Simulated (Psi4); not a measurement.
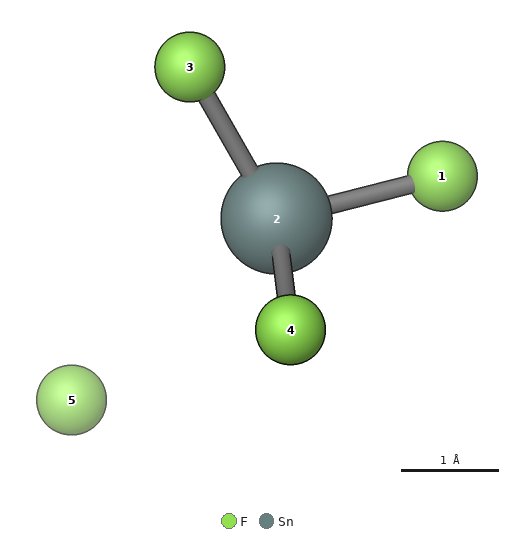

The structure as given in the input (ball-and-stick view, seen at a tilt; atoms are numbered from 1 in the order of the input). Sticks mark near contacts.

# Single-point calculation of SnF$_{4}$

- system: SnF$_{4}$
- method: BP86/def2-SVP, RKS (Psi4 1.11)

The run did not end well.

**The input (calc.py)**
```python
import psi4

psi4.set_memory(1600000000)
psi4.set_num_threads(1)
psi4.set_output_file('run.log', False)

molecule = psi4.geometry("""
0 1
F
Sn 1 1.876341
F 2 1.876294 1 109.4565
F 2 1.876316 3 109.4814 1 120.00498
F 2 4.128 3 109.48346 1 -120.00533
symmetry c1
""")

result, w = psi4.energy("bp86/def2-SVP", return_wfn=True)
print('E =', round(result, 9))
```

Machine: 1 thread of Intel Xeon @ 2.50GHz (Skylake/Cascade Lake), 96 GiB of memory available, shared host.

Run as:
```bash
python calc.py
```

**What the program printed**
```
h
    h
    h

    -----------------------------------------------------------------------

    Memory:     1.5 GiB
    Threads:    1
                ecpint, einsums, f̶o̶r̶t̶e̶, gauxc, gcp, g̶d̶m̶a̶, geometric, g̶p̶u̶_̶d̶f̶c̶c̶,
                i̶n̶t̶e̶g̶r̶a̶t̶o̶r̶x̶x̶, i̶p̶i̶, libefp, m̶d̶i̶, m̶p̶2̶d̶, m̶r̶c̶c̶, ooo,
                o̶p̶e̶n̶f̶e̶r̶m̶i̶o̶n̶p̶s̶i̶4̶, pcmsolver, p̶s̶i̶4̶f̶o̶c̶k̶c̶i̶, p̶s̶i̶x̶a̶s̶,
                p̶y̶e̶i̶n̶s̶u̶m̶s̶, r̶e̶s̶p̶, s̶i̶m̶i̶n̶t̶, s̶n̶s̶m̶p̶2̶,
                v̶2̶r̶d̶m̶_̶c̶a̶s̶s̶c̶f̶

   => Loading Basis Set <=

    Name: DEF2-SVP
    Role: ORBITAL
    Keyword: BASIS

    !!!  WARNING: ECP capability is in beta. Please check occupations closely.  !!!

         ---------------------------------------------------------
                                   SCF
                              RKS Reference
                        1 Threads,   1525 MiB Core
         ---------------------------------------------------------

  ==> Geometry <==

    Molecular point group: c1
    Full point group: C1

    Geometry (in Angstrom), charge = 0, multiplicity = 1:

       Center              X                  Y                   Z               Mass
    ------------   -----------------  -----------------  -----------------  -----------------
         F           -0.178275530057    -0.102991324394    -1.949140689827    18.998403162730
         SN          -0.178275530057    -0.102991324394    -0.072799689827   119.902201630000
         F           -0.178275530057    -1.872138901905     0.552177128480    18.998403162730
         F           -1.710107994238     0.781673971530     0.552834666427    18.998403162730
         F            3.191786696263     1.843452280110     1.303580303205    18.998403162730

  Running in c1 symmetry.

  Rotational constants: A =      0.09451  B =      0.03959  C =      0.03958 [cm^-1]
  Rotational constants: A =   2833.45137  B =   1186.73774  C =   1186.64386 [MHz]
  Nuclear repulsion =  260.228728545165325

  Charge       = 0
  Multiplicity = 1
  Electrons    = 58
  Nalpha       = 29
  Nbeta        = 29

  ==> Algorithm <==

  SCF Algorithm Type is DF.
  DIIS enabled.
  MOM disabled.
  Fractional occupation disabled.
  Guess Type is SAD.
  Energy threshold   = 1.00e-06
  Density threshold  = 1.00e-06
  Integral threshold = 1.00e-12

  ==> Primary Basis <==

  Basis Set: DEF2-SVP
    Blend: DEF2-SVP
    Number of shells: 34
    Number of basis functions: 82
    Number of Cartesian functions: 88
    Spherical Harmonics?: true
    Max angular momentum: 2

  Core potential: DEF2-SVP
    Number of shells: 4
    Number of ECP primitives: 18
    Number of ECP core electrons: 28
    Max angular momentum: 3

  ==> DFT Potential <==

   => LibXC <=

    Version 7.1.2

   => Composite Functional: BP86 <=

    BP86 GGA Exchange-Correlation Functional

    Deriv               =              1
    GGA                 =           TRUE
    Meta                =          FALSE

    Exchange Hybrid     =          FALSE
    MP2 Hybrid          =          FALSE

   => Exchange Functionals <=

    1.0000     XC_GGA_X_B88

   => Correlation Functionals <=

    1.0000     XC_GGA_C_P86

   => LibXC Density Thresholds  <==

    XC_GGA_C_P86:  1.00E-15
    XC_GGA_X_B88:  1.00E-15

   => Molecular Quadrature <=

    Radial Scheme          =       TREUTLER
    Pruning Scheme         =           NONE
    Nuclear Scheme         =       TREUTLER

    Blocking Scheme        =         OCTREE
    BS radius alpha        =              1
    Pruning alpha          =              1
    Radial Points          =             75
    Spherical Points       =            302
    Total Points           =         109388
    Total Blocks           =            895
    Max Points             =            256
    Max Functions          =             70
    Weights Tolerance      =       1.00E-15

   => Loading Basis Set <=

    Name: (DEF2-SVP AUX)
    Role: JKFIT
    Keyword: DF_BASIS_SCF

  ==> Integral Setup <==

  DFHelper Memory: AOs need 0.027 GiB; user supplied 0.967 GiB.
  SCF_SUBTYPE=INCORE selected. In-core MEM_DF algorithm will be used.
  Using in-core AOs.

  ==> MemDFJK: Density-Fitted J/K Matrices <==

    J tasked:                   Yes
    K tasked:                    No
    wK tasked:                   No
    Memory [MiB]:               990
    Algorithm:                 Core
    Schwarz Cutoff:           1E-12
    Mask sparsity (%):      13.0577
    Fitting Condition:        1E-10

   => Auxiliary Basis Set <=

  Basis Set: (DEF2-SVP AUX)
    Blend: DEF2-UNIVERSAL-JKFIT
    Number of shells: 146
    Number of basis functions: 526
    Number of Cartesian functions: 681
    Spherical Harmonics?: true
    Max angular momentum: 5

  Cached 100.0% of DFT collocation blocks in 0.151 [GiB].

  Minimum eigenvalue in the overlap matrix is 4.3721759696E-02.
  Reciprocal condition number of the overlap matrix is 1.3486105296E-02.
    Using symmetric orthogonalization.

  ==> Pre-Iterations <==

  SCF Guess: Superposition of Atomic Densities via on-the-fly atomic UHF (no occupation information).

   -------------------------
    Irrep   Nso     Nmo
   -------------------------
     A         82      82
   -------------------------
    Total      82      82
   -------------------------

  ==> Iterations <==

                           Total Energy        Delta E     RMS |[F,P]|

   @DF-RKS iter SAD:  -611.55448390811625   -6.11554e+02   0.00000e+00
   @DF-RKS iter   1:  -612.94670145743362   -1.39222e+00   1.09777e-02 ADIIS/DIIS
   @DF-RKS iter   2:  -600.13235216517614    1.28143e+01   2.60540e-02 ADIIS/DIIS
   @DF-RKS iter   3:  -612.59021846597568   -1.24579e+01   1.60036e-02 ADIIS/DIIS
   @DF-RKS iter   4:  -613.09891501885704   -5.08697e-01   6.71432e-03 ADIIS/DIIS
   @DF-RKS iter   5:  -612.99844586379277    1.00469e-01   9.22244e-03 ADIIS/DIIS
   @DF-RKS iter   6:  -612.57440259768521    4.24043e-01   9.07559e-03 ADIIS/DIIS
   @DF-RKS iter   7:  -613.21161833430176   -6.37216e-01   5.48051e-03 ADIIS/DIIS
   @DF-RKS iter   8:  -612.62513223593919    5.86486e-01   8.20446e-03 ADIIS/DIIS
   @DF-RKS iter   9:  -613.11574525801780   -4.90613e-01   6.61407e-03 ADIIS/DIIS
[... 81 lines of further cycles ...]
   @DF-RKS iter  91:  -613.07841075278861   -2.02740e-03   7.60755e-03 ADIIS/DIIS
   @DF-RKS iter  92:  -613.07642820871354    1.98254e-03   7.66242e-03 ADIIS/DIIS
   @DF-RKS iter  93:  -613.08830710697373   -1.18789e-02   7.33900e-03 ADIIS/DIIS
   @DF-RKS iter  94:  -613.09444431020256   -6.13720e-03   7.20842e-03 ADIIS/DIIS
   @DF-RKS iter  95:  -600.72544797389583    1.23690e+01   2.36705e-02 ADIIS/DIIS
   @DF-RKS iter  96:  -600.51191878236079    2.13529e-01   2.34170e-02 ADIIS/DIIS
   @DF-RKS iter  97:  -600.49394060617419    1.79782e-02   2.36055e-02 ADIIS/DIIS
   @DF-RKS iter  98:  -600.53998520465768   -4.60446e-02   2.35438e-02 ADIIS/DIIS
   @DF-RKS iter  99:  -600.62624937363955   -8.62642e-02   2.33744e-02 ADIIS/DIIS
   @DF-RKS iter 100:  -612.51275686888232   -1.18865e+01   1.04152e-02 ADIIS/DIIS

PsiException: Could not converge SCF iterations in 100 iterations.

  Failed to converge.
```

**Standard output**
```
psi4.driver.p4util.exceptions.SCFConvergenceError: Could not converge SCF iterations in 100 iterations.
```

**What the run reported**

| quantity | value |
| --- | --- |
| outcome | not converged |
| wall time | 23 s |
| peak memory | 0.39 GiB |

**What went wrong**

The run did not converge: “psi4.driver.p4util.exceptions.SCFConvergenceError: Could not converge SCF iterations in 100 iterations.” Its last values are not results.
